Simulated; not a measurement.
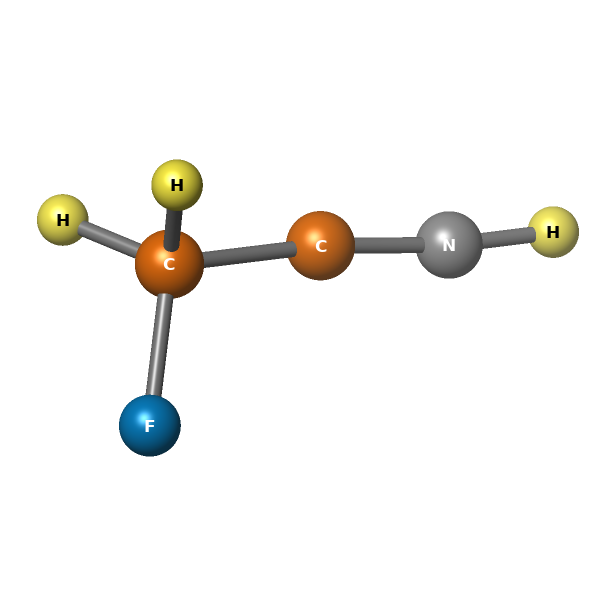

(Drawn from a calculation with the program.)

The picture shows a molecular structure as a ball-and-stick model. Every bond is drawn as one stick, whatever its order.

Charge +1, singlet. Geometry: atoms displaced at random (about 0.03 Å) from a stationary point of GFN2-xTB.

Description:

It has 7 atoms: 2 carbon, 3 hydrogen, 1 fluorine and 1 nitrogen (C₂H₃FN⁺). SMILES: `[H]/N=[C+]/CF`. It has no ring. Among its groups: C–F bond. Coordination: 1 N linear; 1 C linear; 1 C tetrahedral.

Timing: the CCSD(T)/def2-TZVPP run behind this (7 atoms in its input) took 2.7 min (wall time) on 4 threads (processor not recorded). The program was a development build.
